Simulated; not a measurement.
# Sc2C MXene sheet: phonon-mediated transition temperature, part 2 of 2

What Tc do the phonons of Sc2C MXene sheet give, and how does it depend on μ*? The cell shown first is a relaxed one, from steps not shown here.

DFT PBEsol, scalar-relativistic, plane waves, PAW.

So far, log mean phonon energy ħω_log (meV): step 2 (resistivity: q 3×3×1, k 9×9×1, scattering 12×12×1) 31.7.

## (3) Electron–phonon run: scattering mesh 24×24×1

The next rung changes the scattering mesh, which samples the Fermi surface.

File input.yaml:

```yaml
crystal:
  lattice:
    - [3.2745485395, 0.0, 0.0]
    - [-1.6372742697, 2.8358422212, 0.0]
    - [0.0, 0.0, 28.40000008]
  atoms:
    - { symbol: Sc, position: [0.0, 0.0, 0.2268447868] }
    - { symbol: C, position: [0.3333333333, 0.6666666667, 0.2693661964] }
    - { symbol: Sc, position: [0.6666666667, 0.3333333333, 0.311887606] }
  periodic: [true, true, false]
kpoints:
  mp_grid: { grid: [9, 9, 1] }
hamiltonian:
  xc: pbesol
scf:
  occupations: { method: methfessel_paxton, width: 0.2 }
output:
  eigenvalues: true
phonons:
  method: dfpt
  qmesh: [3, 3, 1]
  temperatures: { t_max: 1000, t_step: 50 }
  qpath:
    path:
      - [0.0, 0.0, 0.0]
      - [0.5, 0.0, 0.0]
      - [0.33333333, 0.33333333, 0.0]
      - [0.0, 0.0, 0.0]
    npoints: 10
  electrical_resistivity:
    mesh: [24, 24, 1]
    temperatures: [20.0, 50.0, 77.0, 100.0, 150.0, 200.0, 300.0, 400.0, 600.0, 800.0]
  superconductivity: { mesh: [24, 24, 1] }
```

Launch:

```
dft run input.yaml --threads 4 --pin off --max-ram 16384MiB --backend cpu --events-out ev --progress --plain --runs-dir out
```

Numbers of over 12 decimals in the logs are rounded to 6 here.

Log:

```text
[...]
Crystal: 3 atoms, lattice volume = 263.725 Å³
Basis set: ecut = 420 eV, 5267 PW (Γ), exchange–correlation on 48×48×384 points (8 copies of the dense FFT grid, shifted against one another)
Bands: 17, of which v1, the nominal top of the filled ones, is band 13 counted from 1 (12 counted from 0)
Symmetry: 12 space group operations
k-points: 12 of 81 (irreducible under 6 space group operations, time reversal used)
[...]
SCF iter   1: F=—  HF=-4469.628353 eV  |F-HF|=—  |Δ(HF+E_count)|=         —  Δρ=3.64e-3  dr2=7.01e-2  ethr=1.77e-3  ⟨swp⟩=7.8  Hψ=1304  notcnv=0
[...]
SCF iter  11: F=-4469.619601 eV  HF=-4469.619601 eV  |F-HF|=6.37e-11  |Δ(HF+E_count)|=  7.18e-10  S|Δr|=    0.00e0  Δρ=3.37e-8  dr2=2.78e-12  ethr=1.00e-12  ⟨swp⟩=10.7  Hψ=1667  notcnv=0
SCF 1 converged in 11 iterations: F = -4469.619601 eV  dr2 = 2.78e-12
[...]
NSCF: frozen V_eff on 12 k-points
[...]
k-points: 12 of 81
SCF iter   1: F=—  HF=-4469.628353 eV  |F-HF|=—  |Δ(HF+E_count)|=         —  Δρ=3.64e-3  dr2=7.01e-2  ethr=1.77e-3  ⟨swp⟩=7.8  Hψ=1304  notcnv=0
[...]
SCF iter  11: F=-4469.619601 eV  HF=-4469.619601 eV  |F-HF|=5.46e-11  |Δ(HF+E_count)|=  7.19e-10  S|Δr|=    0.00e0  Δρ=3.37e-8  dr2=2.75e-12  ethr=1.00e-12  ⟨swp⟩=2.2  Hψ=777  notcnv=0
SCF 2 converged in 11 iterations: F = -4469.619601 eV  dr2 = 2.75e-12
[...]
SCF converged after 11 iterations
[...]
Free energy (F): -4469.619601 eV
[...]
Internal energy: -4469.624131 eV  (E = F + TS)
E sigma→0 (E₀):  -4469.620734 eV
Entropy (-TS):   0.004530 eV (1.510 meV/atom)
Fermi energy:    -4.177927 eV
[...]
--- Band table (eV; the first three rows and the last of 12) ---
  k-point 0: bands = [... 9 lower, -8.6271, -5.8587, -5.8587, -5.2431, -4.5184, -2.8294, -2.5644, -2.5644]
  k-point 1: bands = [... 9 lower, -8.3805, -6.3436, -5.8280, -4.9010, -4.4448, -2.9394, -2.7333, -2.4034]
  k-point 2: bands = [... 9 lower, -7.7649, -7.0040, -5.7880, -4.5482, -4.2114, -3.6767, -2.4642, -2.0107]
  k-point 11: bands = [... 9 lower, -7.1226, -7.1226, -6.2772, -3.6497, -3.6497, -3.5720, -2.3575, -1.2947]
[...]
ASR residual: 3.925e-5 → 0.000e0 eV/Å²; symmetrization residual: 3.290e-8 eV/Å²
[...]
ASR residual per site (eV/Å²): 3.93e-5 3.08e-5 3.75e-5
  Γ frequencies (cm⁻¹): 0.00 0.00 0.00 215.80 215.80 291.06 299.58 495.08 495.08
--- Phonons (arbitrary-q DFPT): 3 irreducible q on the 3×3×1 mesh ---
[...]
interpolated dispersion: 31 rows × 9 modes
[...]
--- Electrical resistivity: potentials and phonons of a 3×3×1 supercell ---
[...]
at the Fermi level of each mesh (of a tensor half of its trace):
[...]
24×24×1                     1.8984              1.4726    0.3553    0.3709          30.435
        12×12×1                     1.4642              1.5388    0.2311    0.2688          31.689
          6×6×1                     1.6972              1.5199    0.2797    0.3138          32.454
  resistivity on the deck's mesh, µΩ·cm:
[...]
20.00     1.9270e-2              no     1.9270e-2     1.9270e-2      0.0000e0       7.1147e-2         5.4680e-2
     50.00      1.5250e0              no      1.5250e0      1.5250e0      0.0000e0        3.0411e0          1.6824e0
     77.00      7.4973e0              no      7.4973e0      7.4973e0      0.0000e0        1.1540e1          7.2860e0
    100.00      1.6084e1              no      1.6084e1      1.6084e1      0.0000e0        2.1474e1          1.4942e1
    150.00      4.0679e1              no      4.0679e1      4.0679e1      0.0000e0        4.6966e1          3.6637e1
    200.00      6.8374e1              no      6.8374e1      6.8374e1      0.0000e0        7.4685e1          6.1233e1
    300.00      1.2476e2              no      1.2476e2      1.2476e2      0.0000e0        1.3146e2          1.1175e2
    400.00      1.8026e2              no      1.8026e2      1.8026e2      0.0000e0        1.8841e2          1.6193e2
    600.00      2.9013e2              no      2.9013e2      2.9013e2      0.0000e0        3.0252e2          2.6227e2
    800.00      3.9813e2              no      3.9813e2      3.9813e2      0.0000e0        4.1560e2          3.6194e2
  sheet resistance at 20 K: 0.06785 Ω
[...]
sheet resistance at 50 K: 5.370 Ω
[...]
sheet resistance at 77 K: 26.40 Ω
[...]
sheet resistance at 100 K: 56.63 Ω
[...]
sheet resistance at 150 K: 143.2 Ω
[...]
sheet resistance at 200 K: 240.8 Ω
[...]
sheet resistance at 300 K: 439.3 Ω
[...]
sheet resistance at 400 K: 634.7 Ω
[...]
sheet resistance at 600 K: 1022 Ω
[...]
sheet resistance at 800 K: 1402 Ω
[...]
vibrations of 9 cells: unjudged by the run; compare a larger repeat
[...]
--- Superconductivity: potentials and phonons of a 3×3×1 supercell ---
           mesh         λ    ħω_log (meV)  μ* declared at (meV)
        24×24×1    0.3553          30.435               37.721
        12×12×1    0.2311          31.689               39.605
          6×6×1    0.2797          32.454               39.762
  λ by the species' shares of the modes' patterns: Sc 0.2620, C 0.0934
[...]
0.08      1.240         1.259         1.126         0.968         1.296         0.973          0.974
      0.10      0.700         0.709         0.618         0.542         0.751         0.572          0.571
      0.12      0.346         0.350         0.301         0.266         0.395         0.304          0.303
      0.13      0.227         0.230         0.198         0.175         0.275         0.212          0.210
      0.14      0.142         0.143         0.124         0.109         0.184         0.142          0.140
      0.16      0.044         0.045    none_found    none_found    none_found    none_found     none_found
      0.20      0.001         0.001    none_found    none_found    none_found    none_found     none_found
  none_found: no transition down to 0.1 K
[...]
gaps at the Fermi level over the full bandwidth under μ* = 0.1, 0.143 K: 0.047 to 0.101 meV
[...]
not converged in the mesh (λ, the transition temperature): between neighbouring meshes, the two finest first, λ moves by 34.97 % and 21.04 % and the anisotropic transition temperature over the full bandwidth at μ* = 0.13 by (not known) and nothing (neither mesh has one); converged means that the two finest part by at most 2.00 % and 5.00 %
  vibrations of 9 cells: unjudged by the run; compare a larger repeat
[...]
```

Elapsed: 2.8 min, on 4 threads of Arm Neoverse V1, shared host; peak memory 2.8 GiB; 11 min of CPU time.

This step gave:

| Property | Result |
| --- | --- |
| sheet resistance 300K | 439.3 Ω/square, mean in the plane |
| resistivity at 300 K | 124.8 μΩ cm, mean of the axes, of the whole cell with its vacuum |
| coupling constant λ | 0.3553 |
| density of states at the Fermi level | 1.898 states/eV a spin and cell |
| log mean phonon energy ħω_log | 30.43 meV |
| transport coupling constant λ_tr | 0.3709, 0.3709, 0 (xx, yy, zz) |
| Drude plasma energy | 1.473, 1.473, 0 eV (xx, yy, zz), of the whole cell with its vacuum |
| second-moment phonon energy ħω₂ | 37.72 meV |

An empty cell: under 1 mK by a formula, or no transition down to the floor of the Eliashberg search. Transition temperatures:

```csv
μ*,McMillan Tc (K),Allen–Dynes Tc (K),isotropic Fermi-surface Tc (K),isotropic full bandwidth Tc (K),anisotropic Fermi-surface Tc (K),anisotropic full bandwidth Tc (K),anisotropic narrow window Tc (K)
0.08,1.24,1.26,1.13,0.968,1.3,0.973,0.974
0.1,0.7,0.709,0.618,0.542,0.751,0.572,0.571
0.12,0.346,0.35,0.301,0.266,0.395,0.304,0.303
0.13,0.227,0.23,0.198,0.175,0.275,0.212,0.21
0.14,0.142,0.143,0.124,0.109,0.184,0.142,0.14
0.16,0.0442,0.0446,-,-,-,-,-
0.2,-,-,-,-,-,-,-
```

For the log mean phonon energy ħω_log, step 2 gave 31.7 meV; this run, with scattering mesh 24×24×1, gives 30.4 meV (-4 %).

## (4) Electron–phonon run: q 3×3×1, k 9×9×1, scattering 18×18×1

The next rung changes the scattering mesh, which samples the Fermi surface.

Changes to input.yaml since step 3:

```diff
@@ -30,4 +30,4 @@
   electrical_resistivity:
-    mesh: [24, 24, 1]
+    mesh: [18, 18, 1]
     temperatures: [20.0, 50.0, 77.0, 100.0, 150.0, 200.0, 300.0, 400.0, 600.0, 800.0]
-  superconductivity: { mesh: [24, 24, 1] }
+  superconductivity: { mesh: [18, 18, 1] }
```

Log:

```text
[...]
Crystal: 3 atoms, lattice volume = 263.725 Å³
Basis set: ecut = 420 eV, 5267 PW (Γ), exchange–correlation on 48×48×384 points (8 copies of the dense FFT grid, shifted against one another)
Bands: 17, of which v1, the nominal top of the filled ones, is band 13 counted from 1 (12 counted from 0)
Symmetry: 12 space group operations
k-points: 12 of 81 (irreducible under 6 space group operations, time reversal used)
[...]
SCF iter   1: F=—  HF=-4469.628353 eV  |F-HF|=—  |Δ(HF+E_count)|=         —  Δρ=3.64e-3  dr2=7.01e-2  ethr=1.77e-3  ⟨swp⟩=7.8  Hψ=1304  notcnv=0
[...]
SCF iter  11: F=-4469.619601 eV  HF=-4469.619601 eV  |F-HF|=6.37e-11  |Δ(HF+E_count)|=  7.18e-10  S|Δr|=    0.00e0  Δρ=3.37e-8  dr2=2.78e-12  ethr=1.00e-12  ⟨swp⟩=10.7  Hψ=1667  notcnv=0
SCF 1 converged in 11 iterations: F = -4469.619601 eV  dr2 = 2.78e-12
[...]
k-points: 12 of 81
SCF iter   1: F=—  HF=-4469.628353 eV  |F-HF|=—  |Δ(HF+E_count)|=         —  Δρ=3.64e-3  dr2=7.01e-2  ethr=1.77e-3  ⟨swp⟩=7.8  Hψ=1304  notcnv=0
[...]
SCF iter  11: F=-4469.619601 eV  HF=-4469.619601 eV  |F-HF|=5.46e-11  |Δ(HF+E_count)|=  7.19e-10  S|Δr|=    0.00e0  Δρ=3.37e-8  dr2=2.75e-12  ethr=1.00e-12  ⟨swp⟩=2.2  Hψ=777  notcnv=0
SCF 2 converged in 11 iterations: F = -4469.619601 eV  dr2 = 2.75e-12
[...]
SCF converged after 11 iterations
[...]
Free energy (F): -4469.619601 eV
[...]
Internal energy: -4469.624131 eV  (E = F + TS)
E sigma→0 (E₀):  -4469.620734 eV
Entropy (-TS):   0.004530 eV (1.510 meV/atom)
Fermi energy:    -4.177927 eV
[...]
--- Band table (eV; the first three rows and the last of 12) ---
  k-point 0: bands = [... 9 lower, -8.6271, -5.8587, -5.8587, -5.2431, -4.5184, -2.8294, -2.5644, -2.5644]
  k-point 1: bands = [... 9 lower, -8.3805, -6.3436, -5.8280, -4.9010, -4.4448, -2.9394, -2.7333, -2.4034]
  k-point 2: bands = [... 9 lower, -7.7649, -7.0040, -5.7880, -4.5482, -4.2114, -3.6767, -2.4642, -2.0107]
  k-point 11: bands = [... 9 lower, -7.1226, -7.1226, -6.2772, -3.6497, -3.6497, -3.5720, -2.3575, -1.2947]
[...]
ASR residual: 3.925e-5 → 0.000e0 eV/Å²; symmetrization residual: 3.290e-8 eV/Å²
[...]
ASR residual per site (eV/Å²): 3.93e-5 3.08e-5 3.75e-5
  Γ frequencies (cm⁻¹): 0.00 0.00 0.00 215.80 215.80 291.06 299.58 495.08 495.08
--- Phonons (arbitrary-q DFPT): 3 irreducible q on the 3×3×1 mesh ---
[...]
interpolated dispersion: 31 rows × 9 modes
[...]
--- Electrical resistivity: potentials and phonons of a 3×3×1 supercell ---
[...]
at the Fermi level of each mesh (of a tensor half of its trace):
[...]
18×18×1                     1.5948              1.4591    0.2707    0.3055          30.714
          9×9×1                     1.8619              1.3979    0.3009    0.3190          30.398
  resistivity on the deck's mesh, µΩ·cm:
[...]
20.00     1.8269e-2              no     1.8269e-2     1.8269e-2      0.0000e0       5.0821e-2         4.7443e-2
     50.00      1.5322e0              no      1.5322e0      1.5322e0      0.0000e0        2.8945e0          1.6907e0
     77.00      7.6263e0              no      7.6263e0      7.6263e0      0.0000e0        1.1285e1          7.4093e0
    100.00      1.6320e1              no      1.6320e1      1.6320e1      0.0000e0        2.1278e1          1.5156e1
    150.00      4.1074e1              no      4.1074e1      4.1074e1      0.0000e0        4.7312e1          3.7022e1
    200.00      6.9024e1              no      6.9024e1      6.9024e1      0.0000e0        7.5666e1          6.1881e1
    300.00      1.2577e2              no      1.2577e2      1.2577e2      0.0000e0        1.3304e2          1.1271e2
    400.00      1.8105e2              no      1.8105e2      1.8105e2      0.0000e0        1.8964e2          1.6263e2
    600.00      2.8936e2              no      2.8936e2      2.8936e2      0.0000e0        3.0164e2          2.6150e2
    800.00      3.9558e2              no      3.9558e2      3.9558e2      0.0000e0        4.1242e2          3.5949e2
  sheet resistance at 20 K: 0.06433 Ω
[...]
sheet resistance at 50 K: 5.395 Ω
[...]
sheet resistance at 77 K: 26.85 Ω
[...]
sheet resistance at 100 K: 57.46 Ω
[...]
sheet resistance at 150 K: 144.6 Ω
[...]
sheet resistance at 200 K: 243.0 Ω
[...]
sheet resistance at 300 K: 442.9 Ω
[...]
sheet resistance at 400 K: 637.5 Ω
[...]
sheet resistance at 600 K: 1019 Ω
[...]
sheet resistance at 800 K: 1393 Ω
[...]
vibrations of 9 cells: unjudged by the run; compare a larger repeat
[...]
--- Superconductivity: potentials and phonons of a 3×3×1 supercell ---
           mesh         λ    ħω_log (meV)  μ* declared at (meV)
        18×18×1    0.2707          30.714               38.385
          9×9×1    0.3009          30.398               37.522
  λ by the species' shares of the modes' patterns: Sc 0.1931, C 0.0776
[...]
0.08      0.172         0.173         0.155         0.152         0.197         0.191          0.189
      0.10      0.055         0.056    none_found    none_found    none_found    none_found     none_found
      0.12      0.012         0.012    none_found    none_found    none_found    none_found     none_found
      0.13      0.004         0.004    none_found    none_found    none_found    none_found     none_found
      0.14      0.001         0.001    none_found    none_found    none_found    none_found     none_found
      0.16      0.000         0.000    none_found    none_found    none_found    none_found     none_found
      0.20      0.000         0.000    none_found    none_found    none_found    none_found     none_found
  none_found: no transition down to 0.1 K
[...]
vibrations of 9 cells: unjudged by the run; compare a larger repeat
[...]
```

The job ended after 2.7 min (4 threads; peak memory 2.8 GiB; 10 min of CPU time).

This step gave:

| Item | Value |
| --- | --- |
| sheet resistance 300K | 442.9 Ω/square, mean in the plane |
| resistivity at 300 K | 125.8 μΩ cm, mean of the axes, of the whole cell with its vacuum |
| coupling constant λ | 0.2707 |
| density of states at the Fermi level | 1.595 states/eV a spin and cell |
| log mean phonon energy ħω_log | 30.71 meV |
| transport coupling constant λ_tr | 0.3055, 0.3055, 0 (xx, yy, zz) |
| Drude plasma energy | 1.459, 1.459, 0 eV (xx, yy, zz), of the whole cell with its vacuum |
| second-moment phonon energy ħω₂ | 38.38 meV |

An empty cell: under 1 mK by a formula, or no transition down to the floor of the Eliashberg search. Transition temperatures:

```csv
μ*,McMillan Tc (K),Allen–Dynes Tc (K),isotropic Fermi-surface Tc (K),isotropic full bandwidth Tc (K),anisotropic Fermi-surface Tc (K),anisotropic full bandwidth Tc (K),anisotropic narrow window Tc (K)
0.08,0.172,0.173,0.155,0.152,0.197,0.191,0.189
0.1,0.0554,0.0559,-,-,-,-,-
0.12,0.0119,0.012,-,-,-,-,-
0.13,0.00441,0.00444,-,-,-,-,-
0.14,0.00131,0.00132,-,-,-,-,-
0.16,-,-,-,-,-,-,-
0.2,-,-,-,-,-,-,-
```

The Eliashberg function α²F has structure finer than the step of the table below, so its rows give means over 2.5 meV, whole bins alone (the curve runs from 0.276 to 70.3 meV). Peaks (meV: height): α²F 25.08: 0.366, 28.94: 0.160, 36.66: 0.364, 53.19: 0.434, 60.91: 0.291, 66.97: 0.233; α²F tr 25.08: 0.278, 28.94: 0.161, 36.66: 0.316, 52.64: 0.484, 60.91: 0.344, 66.97: 0.207.

Table of Eliashberg function α²F by phonon energy; means over each step:

```csv
phonon energy (meV),α²F,α²F tr
2.5,2.7e-4,1.4e-4
5.0,0.00143,7.4e-4
7.5,0.00283,0.00198
10.0,0.00422,0.00392
12.5,0.00687,0.00879
15.0,0.0187,0.0268
17.5,0.0610,0.0731
20.0,0.0670,0.0882
22.5,0.136,0.189
25.0,0.230,0.210
27.5,0.128,0.140
30.0,0.0849,0.0930
32.5,0.00566,0.00525
35.0,0.120,0.115
37.5,0.0996,0.0877
40.0,0.00665,0.00488
42.5,0.00498,0.00388
45.0,0.00829,0.00746
47.5,0.0159,0.0155
50.0,0.0474,0.0651
52.5,0.233,0.311
55.0,0.00473,0.00430
57.5,0,0
60.0,0.127,0.123
62.5,0.150,0.206
65.0,0.102,0.156
67.5,0.150,0.144
```

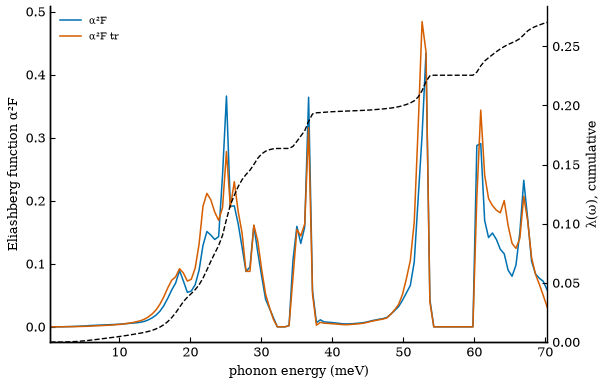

Eliashberg function α²F, plotted against phonon energy. The dashed line is the running λ.

The Eliashberg function α²F has structure finer than the step of the table below, so its rows give means over 5 meV, whole bins alone (the curve runs from 0.276 to 70.3 meV). Peaks (meV: height): α²F 25.1: 0.366, 28.9: 0.160, 36.7: 0.364, 53.2: 0.434, 60.9: 0.291, 67.0: 0.233; Sc 25.1: 0.359, 28.9: 0.157, 36.7: 0.362, 53.2: 0.0569; C 53.2: 0.377, 60.9: 0.267, 67.0: 0.224.

Table of Eliashberg function α²F by phonon energy; means over each step:

```csv
phonon energy (meV),α²F,Sc,C
5,0.00146,0.00126,1.6e-4
10,0.00436,0.00384,5.2e-4
15,0.0232,0.0205,0.00267
20,0.0842,0.0788,0.00546
25,0.189,0.185,0.00395
30,0.0717,0.0699,0.00179
35,0.107,0.106,5.6e-4
40,0.00798,0.00274,0.00521
45,0.00860,0.00130,0.00732
50,0.0709,0.0104,0.0605
55,0.0766,0.0103,0.0663
60,0.104,0.00824,0.0961
65,0.132,0.00562,0.126
```

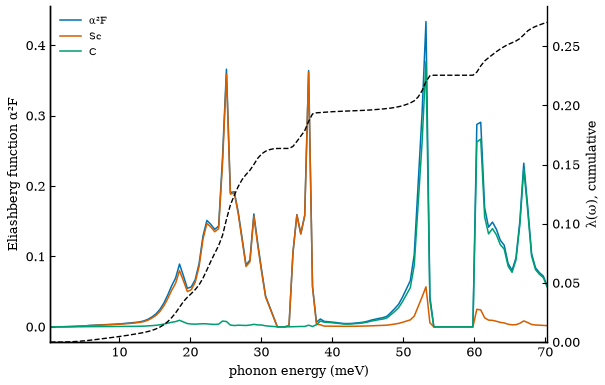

Eliashberg function α²F, plotted against phonon energy. The dashed line is the running λ.

## (5) What came out

| Quantity | Value |
| --- | --- |
| meshes | q 3×3×1, k 9×9×1, scattering 18×18×1 |
| coupling constant λ | 0.271 |
| log mean phonon energy ħω_log | 30.7 meV |
| Allen–Dynes Tc at μ* = 0.1 | 0.0559 K |
| Allen–Dynes Tc at μ* = 0.13 | 0.00444 K |

In words: In the last run (PBEsol, q 3×3×1, k 9×9×1, scattering 18×18×1), with λ = 0.27 and ħω_log = 30.7 meV, Tc at μ* = 0.13 is 0.0044 K by McMillan's formula and 0.0044 K by Allen and Dynes's. The Allen–Dynes value of 0.056 K at μ* = 0.10 falls under a millikelvin at 0.16. By the run's own test λ is not converged in the fine mesh: it moves by 11 % between the two finest, and by up to 35 % in the other runs. The run's transport test calls it not converged in the mesh; ρ(300 K) moves by 13 % in the component that moves most. Over the runs, λ takes the values 0.231, 0.355 and 0.271, in the order shown. The structure is a hand-built model. The compound is a prototype filled by a generator; whether it can be made, and whether it orders so, was not tested. μ* is a typed number, phonons are harmonic, and spin fluctuations are left out; at μ* = 0.13 McMillan's formula turns 1 % in λ into about 21 % in Tc.

[Logs are printed without paths, hosts, clocks, repeated set-up lines and the standing remarks that a program may print on its own settings, such as how far it seeks lower states.]

[Hosts, paths, dates, database ids (printed as entryN), source tags and the programs' standing remarks are cut or masked in the printed files.]
